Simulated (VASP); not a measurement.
# Run report: Pd, single-point calculation (part 1 of 2)

The run: single-point calculation of Pd (interface cell, 5 atoms in the cell). Method and program: Kohn-Sham DFT of a periodic cell, PBE, VASP PAW PBE potentials, recommended, no spin polarisation (VASP 6.6.1).

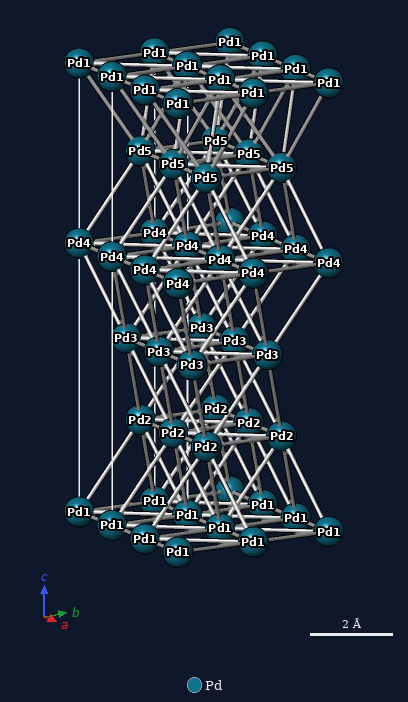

*The structure as given in the input (ball-and-stick view of the cell of the calculation, repeated 3 × 2 × 1, seen slightly off an axis; atoms are numbered from 1 in the order of the input).*

Near neighbours in the crystal (not all of them lie inside the picture): Pd has 12 Pd at 2.72 to 2.73 Å.

INCAR:
```
ALGO = Normal ; EDIFF = 1E-6
ENCUT = 230 ; GGA = PE
ISIF = 2 ; ISMEAR = 1
KPAR = 2 ; LASPH = True
LCHARG = False ; LREAL = False
LWAVE = False ; NELM = 60
PREC = Accurate ; SIGMA = 0.1
```

KPOINTS:
```
k-points
0
Gamma
  20 20 7
```

POSCAR:
```
Pd                                      
1.0
    2.7270280000      0.0000000000      0.0000000000
   -1.3635140500      2.3616755800      0.0000000000
    0.0000000000      0.0000000000     11.1098828636
  Pd            
     5
Direct
     0.0000000000000000    0.0000000000000000    0.0004984807933400
     0.3333330000000032    0.6666669999999968    0.2007266880506687
     0.6666669999999968    0.3333330000000032    0.3999999600000024
     0.0000000000000000    0.0000000000000000    0.5992732419493297
     0.3333330000000032    0.6666669999999968    0.7995014492066584
```

Machine: 2 threads of Intel Xeon (Granite Rapids), 64 GiB of memory available, shared host.

Command:
```bash
cat potpaw_PBE.64/Pd/POTCAR > POTCAR
mpirun -np 2 vasp_std > vasp.out
```

OSZICAR:
```
N       E                     dE             d eps       ncg     rms          rms(c)
DAV:   1     0.176793310464E+03    0.17679E+03   -0.15582E+04 17734   0.837E+02
DAV:   2    -0.231034518523E+02   -0.19990E+03   -0.18874E+03 18638   0.240E+02
DAV:   3    -0.271370131871E+02   -0.40336E+01   -0.39679E+01 17356   0.370E+01
DAV:   4    -0.271685688421E+02   -0.31556E-01   -0.31548E-01 17202   0.313E+00
DAV:   5    -0.271690550558E+02   -0.48621E-03   -0.48621E-03 17742   0.394E-01    0.185E+01
DAV:   6    -0.257167647720E+02    0.14523E+01   -0.44631E+00 16626   0.151E+01    0.822E+00
DAV:   7    -0.257976971893E+02   -0.80932E-01   -0.88578E-01 17294   0.810E+00    0.508E+00
DAV:   8    -0.257950876442E+02    0.26095E-02   -0.15875E+00 17536   0.122E+01    0.492E+00
DAV:   9    -0.258279462629E+02   -0.32859E-01   -0.13217E+00 17458   0.105E+01    0.412E+00
DAV:  10    -0.256288353472E+02    0.19911E+00   -0.35331E-01 17548   0.713E+00    0.712E-01
DAV:  11    -0.256260518571E+02    0.27835E-02   -0.17342E-02 17238   0.951E-01    0.269E-01
DAV:  12    -0.256259894321E+02    0.62425E-04   -0.39680E-04 17082   0.161E-01    0.249E-01
DAV:  13    -0.256255302560E+02    0.45918E-03   -0.13177E-03 17574   0.291E-01    0.611E-02
DAV:  14    -0.256255139498E+02    0.16306E-04   -0.15322E-04 17332   0.967E-02    0.316E-02
DAV:  15    -0.256255083995E+02    0.55503E-05   -0.20189E-05 17336   0.396E-02    0.112E-02
DAV:  16    -0.256255078572E+02    0.54226E-06   -0.20109E-06  8898   0.929E-03
   1 F= -.25625508E+02 E0= -.25624759E+02  d E =-.224541E-02
```

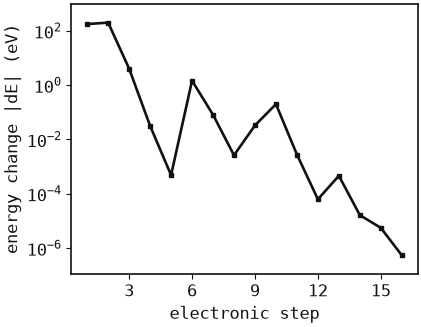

*Convergence of the self-consistent field: energy change |dE| against the electronic step.*

It takes 16 electronic steps. The density is held fixed in the first few steps, and dE rises again when its update begins.

Parts of OUTCAR:
```
EDIFF = 1E-6
   ENCUT = 230
   GGA = PE
   ISIF = 2
   ISMEAR = 1
   LASPH = True
   LREAL = False
   NELM = 60
   PREC = Accurate

 ion  position               nearest neighbor table
   1  0.000  0.000  0.000-   2 2.73   2 2.73   2 2.73   5 2.73   5 2.73   5 2.73
   2  0.333  0.667  0.201-   3 2.72   3 2.72   3 2.72   1 2.73   1 2.73   1 2.73
   3  0.667  0.333  0.400-   2 2.72   2 2.72   4 2.72   4 2.72   4 2.72   2 2.72
   4  0.000  0.000  0.599-   3 2.72   3 2.72   3 2.72   5 2.73   5 2.73   5 2.73
   5  0.333  0.667  0.800-   4 2.73   4 2.73   4 2.73   1 2.73   1 2.73   1 2.73

  LATTYP: Found a hexagonal cell.
 ALAT       =     2.7270280000
 C/A-ratio  =     4.0739892893

  Lattice vectors:

 A1 = (   2.7270280000,   0.0000000000,   0.0000000000)
 A2 = (  -1.3635140500,   2.3616755800,   0.0000000000)
 A3 = (   0.0000000000,   0.0000000000,  11.1098828636)

Analysis of symmetry for initial positions (statically):
=====================================================================
 Subroutine PRICEL returns:
 Original cell was already a primitive cell.

 Routine SETGRP: Setting up the symmetry group for a
 hexagonal supercell.

 Subroutine GETGRP returns: Found 12 space group operations
 (whereof  6 operations were pure point group operations)
 out of a pool of 24 trial point group operations.

The static configuration has the point symmetry C_3v.
 The point group associated with its full space group is D_3d.

Analysis of symmetry for dynamics (positions and initial velocities):
=====================================================================
 Subroutine PRICEL returns:
 Original cell was already a primitive cell.

 Routine SETGRP: Setting up the symmetry group for a
 hexagonal supercell.

 Subroutine GETGRP returns: Found 12 space group operations
 (whereof  6 operations were pure point group operations)
 out of a pool of 24 trial point group operations.

The dynamic configuration has the point symmetry C_3v.
 The point group associated with its full space group is D_3d.

 Subroutine INISYM returns: Found 12 space group operations
 (whereof  6 operations are pure point group operations),
 and found     1 'primitive' translations

----------------------------------------------------------------------------------------

                                     Primitive cell

  volume of cell :      71.5516

  direct lattice vectors                    reciprocal lattice vectors
     2.727028000  0.000000000  0.000000000     0.366699572  0.211714099  0.000000000
    -1.363514050  2.361675580  0.000000000     0.000000000  0.423428183  0.000000000
     0.000000000  0.000000000 11.109882864     0.000000000  0.000000000  0.090009950

  length of vectors
     2.727028000  2.727028073 11.109882864     0.423428194  0.423428183  0.090009950

  position of ions in fractional coordinates (direct lattice)
     0.000000000  0.000000000  0.000498481
     0.333333000  0.666667000  0.200726688
     0.666667000  0.333333000  0.399999960
     0.000000000  0.000000000  0.599273242
     0.333333000  0.666667000  0.799501449

  ion indices of the primitive-cell ions
   primitive index   ion index
                 1           1
                 2           2
                 3           3
                 4           4
                 5           5

----------------------------------------------------------------------------------------

 KPOINTS: k-points

Automatic generation of k-mesh.
 Grid dimensions read from file:
 generate k-points for:   20   20    7

 Generating k-lattice:

  Cartesian coordinates                     Fractional coordinates (reciprocal lattice)
     0.018334979  0.010585705  0.000000000     0.050000000  0.000000000  0.000000000
     0.000000000  0.021171409  0.000000000     0.000000000  0.050000000  0.000000000
     0.000000000  0.000000000  0.012858564     0.000000000  0.000000000  0.142857143

  Length of vectors
     0.021171410  0.021171409  0.012858564

  Shift w.r.t. Gamma in fractional coordinates (k-lattice)
     0.000000000  0.000000000  0.000000000

 Subroutine IBZKPT returns following result:
 ===========================================

 Found    275 irreducible k-points:

 Following reciprocal coordinates:
            Coordinates               Weight
  0.000000  0.000000  0.000000      1.000000
  0.050000  0.000000  0.000000      6.000000
  0.100000  0.000000  0.000000      6.000000
  0.150000  0.000000  0.000000      6.000000
  0.200000  0.000000  0.000000      6.000000
  0.250000  0.000000  0.000000      6.000000
  0.300000  0.000000  0.000000      6.000000
  0.350000 -0.000000  0.000000      6.000000
  0.400000  0.000000  0.000000      6.000000
  0.450000  0.000000  0.000000      6.000000
  0.500000  0.000000  0.000000      3.000000
  0.050000  0.050000  0.000000      6.000000
  0.100000  0.050000  0.000000     12.000000
  0.150000  0.050000  0.000000     12.000000
  0.200000  0.050000  0.000000     12.000000
  0.250000  0.050000  0.000000     12.000000
  0.300000  0.050000  0.000000     12.000000
  0.350000  0.050000  0.000000     12.000000
  0.400000  0.050000  0.000000     12.000000
  0.450000  0.050000  0.000000     12.000000
  0.100000  0.100000  0.000000      6.000000
  0.150000  0.100000  0.000000     12.000000
  0.200000  0.100000  0.000000     12.000000
  0.250000  0.100000  0.000000     12.000000
 [... further k-points ...]
   k-points           NKPTS =    275   k-points in BZ     NKDIM =    275   number of bands    NBANDS=     30
   number of dos      NEDOS =    301   number of ions     NIONS =      5
   total plane-waves  NPLWV =  10976
   dimension x,y,z NGX =    14 NGY =   14 NGZ =   56
   dimension x,y,z NGXF=    28 NGYF=   28 NGZF=  112
   ions per type =               5
   NGX,Y,Z   is equivalent  to a cutoff of   8.53,  8.53,  8.38 a.u.
   NGXF,Y,Z  is equivalent  to a cutoff of  17.07, 17.07, 16.76 a.u.
 SYSTEM =  unknown system
   PREC   = accura    normal or accurate (medium, high low for compatibility)
   ISTART =      0    job   : 0-new  1-cont  2-samecut
   ICHARG =      2    charge: 1-file 2-atom 10-const
   ISPIN  =      1    spin polarized calculation?
   LNONCOLLINEAR =      F non collinear calculations
   LSORBIT =      F    spin-orbit coupling
   LASPH  =      T    aspherical Exc in radial PAW
   ENCUT  =  230.0 eV  16.90 Ry    4.11 a.u.   3.37  3.37 13.74*2*pi/ulx,y,z
   NELM   =     60;   NELMIN=  2; NELMDL= -5     # of ELM steps
   EDIFF  = 0.1E-05   stopping-criterion for ELM
   LREAL  =      F    real-space projection
   EDIFFG = 0.1E-04   stopping-criterion for IOM
   NSW    =      0    number of steps for IOM
   IBRION =     -1    ionic relax: 0-MD 1-quasi-New 2-CG
   NFREE  =      0    steps in history (QN), initial steepest desc. (CG)
   ISIF   =      2    stress and relaxation
   ISYM   =      2    0-nonsym 1-usesym 2-fastsym
   POTIM  = 0.5000    time-step for ionic-motion
   TEBEG  =    0.0;   TEEND  =   0.0 temperature during run
   PSTRESS=    0.0 pullay stress
   NELECT =      50.0000    total number of electrons
   NUPDOWN=      -1.0000    fix difference up-down
   EMIN   =  10.00;   EMAX   =-10.00  energy-range for DOS
   EFERMI =   0.00;   METHOD = LEGACY
   ISMEAR =     1;   SIGMA  =   0.10  broadening in eV -4-tet -1-fermi 0-gaus
   EFERMI_NEDOS =   21; number of points for ismear=-14 and -15
   IALGO  =     38    algorithm
   IMIX   =      4    mixing-type and parameters
     AMIX     =   0.40;   BMIX     =  1.00
     AMIX_MAG =   1.60;   BMIX_MAG =  1.00
  volume/ion in A,a.u.               =      14.31        96.57
  Fermi-wavevector in a.u.,A,eV,Ry     =   1.452753  2.745305 28.714970  2.110491
  Thomas-Fermi vector in A             =   2.570098
   LORBIT       =      0    0 simple, 1 ext, 2 COOP (PROOUT), +10 PAW based schemes
   GGA     = PE    functional components
   LHFCALC =     F    Hartree Fock is set to
   AEXX    =    0.0000 exact exchange contribution
   IVDW    =     0    specifies the selected vdW correction
   LEPSILON=     F    determine dielectric tensor
   LRPA    =     F    only Hartree local field effects (RPA)
 non-spin polarized calculation
 Methfessel and Paxton  Order N= 1 SIGMA  =   0.10
  energy-cutoff  :      230.00
  volume of cell :       71.55
 maximum number of plane-waves:       586
 NGX is ok and might be reduce to    14
   NGX =  7   NGY =  7   NGZ = 27

 number of electron      50.0000024 magnetization
```

Cost: the PBE single point behind this (5 atoms in its input) took 38 s (wall time) on 2 MPI ranks of Intel Xeon 6975P-C (Granite Rapids). The machine was shared with other jobs, which can slow a run.
